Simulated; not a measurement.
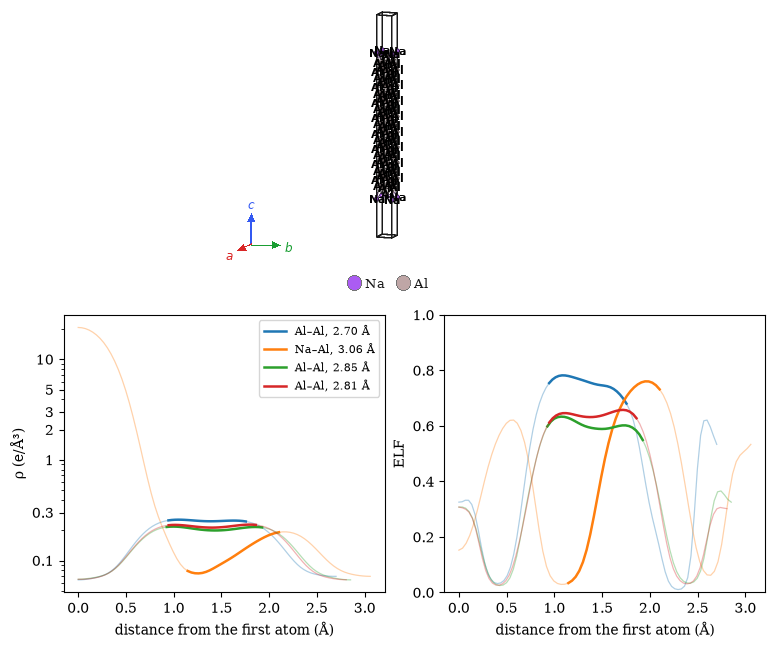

Figure. NaAl$_{18}$ (slab). Valence charge density (pseudo) and electron localisation function along straight lines between neighbouring atoms. Thin, pale parts lie inside the atomic spheres. The structure is drawn too.

Computed with DFT LDA, scalar-relativistic, plane waves, PAW.

In a PAW calculation such maps are meaningful between the atoms, not at the nuclei.

Input file:

```
crystal:
  lattice:
    - [2.8637824638, 2.8637824638, 0.0]
    - [-2.8637824638, 2.8637824638, 0.0]
    - [0.0, 0.0, 56.45]
  atoms:
    - { symbol: Na, position: [0.0, 0.0, 0.1576616475] }
    - { symbol: Al, position: [0.5, 0.5, 0.1771479185] }
    - { symbol: Al, position: [0.5, 1.0, 0.213020372] }
    - { symbol: Al, position: [0.0, 0.5, 0.213020372] }
    - { symbol: Al, position: [0.5, 0.5, 0.2488928255] }
    - { symbol: Al, position: [0.0, 0.0, 0.2488928255] }
    - { symbol: Al, position: [0.5, 0.0, 0.284765279] }
    - { symbol: Al, position: [0.0, 0.5, 0.284765279] }
    - { symbol: Al, position: [0.5, 0.5, 0.3206377325] }
    - { symbol: Al, position: [0.0, 0.0, 0.3206377325] }
    - { symbol: Al, position: [0.5, 0.0, 0.356510186] }
    - { symbol: Al, position: [0.0, 0.5, 0.356510186] }
    - { symbol: Al, position: [1.0, 0.0, 0.3923826395] }
    - { symbol: Al, position: [0.5, 0.5, 0.3923826395] }
    - { symbol: Al, position: [0.5, 1.0, 0.428255093] }
    - { symbol: Al, position: [1.0, 0.5, 0.428255093] }
    - { symbol: Al, position: [0.5, 0.5, 0.4641275465] }
    - { symbol: Al, position: [0.0, 0.0, 0.4641275465] }
    - { symbol: Al, position: [0.5, 0.0, 0.5] }
    - { symbol: Al, position: [0.0, 0.5, 0.5] }
    - { symbol: Al, position: [0.0, 0.0, 0.5358724535] }
    - { symbol: Al, position: [0.5, 0.5, 0.5358724535] }
    - { symbol: Al, position: [0.5, 0.0, 0.571744907] }
    - { symbol: Al, position: [0.0, 0.5, 0.571744907] }
    - { symbol: Al, position: [0.0, 0.0, 0.6076173605] }
    - { symbol: Al, position: [0.5, 0.5, 0.6076173605] }
    - { symbol: Al, position: [0.5, 0.0, 0.643489814] }
    - { symbol: Al, position: [0.0, 0.5, 0.643489814] }
    - { symbol: Al, position: [0.5, 0.5, 0.6793622675] }
    - { symbol: Al, position: [0.0, 1.0, 0.6793622675] }
    - { symbol: Al, position: [0.5, 0.0, 0.715234721] }
    - { symbol: Al, position: [0.0, 0.5, 0.715234721] }
    - { symbol: Al, position: [0.5, 0.5, 0.7511071745] }
    - { symbol: Al, position: [1.0, 1.0, 0.7511071745] }
    - { symbol: Al, position: [0.5, 0.0, 0.786979628] }
    - { symbol: Al, position: [1.0, 0.5, 0.786979628] }
    - { symbol: Na, position: [1.0, 0.0, 0.8423383525] }
    - { symbol: Al, position: [0.5, 0.5, 0.8228520815] }
scf:
  occupations: { method: gaussian, width: 0.1 }
output:
  forces: true
  stress: false
  write_density: true
  write_potential: true
  elf: true
  volumetric_format: npy
hamiltonian:
  xc: lda
efield:
  axis: 3
  dipole_correction: true
kpoints:
  mp_grid: { grid: [14, 14, 1] }
relax:
  f_tol: 0.01
```

Command:

```sh
dft run input.yaml --threads 8 --pin off --max-ram 30720MiB --backend cpu --events-out ev --progress --plain --runs-dir out
```

The fields are those of the run's last geometry, not of the input's.

### Compare the contacts.

Al–Al (2.70 Å): ρ is about 0.25 e/Å³ halfway; the ELF peaks at about 0.80 between the atoms.
Na–Al (3.06 Å): the density is about 0.1 e/Å³ at the midpoint, with its minimum of 0.07 e/Å³ about 1.3 Å from Na; the ELF peaks at about 0.75 in the valence shell of Al, 1.1 Å from its nucleus, and is about 0.50 at the midpoint.
Al–Al (2.85 Å): the density is about 0.2 e/Å³ at the midpoint; the ELF peaks at about 0.65 between the atoms.
Al–Al (2.81 Å): ρ is about 0.21 e/Å³ halfway; the ELF peaks at about 0.65 between the atoms.

Cost: the LDA relaxation behind this (38 atoms in its input) needed 1.8 min on 8 threads of AMD EPYC 9R45 (Zen 5), with a peak memory of 5.4 GiB. The host was shared, and the program was a development build.
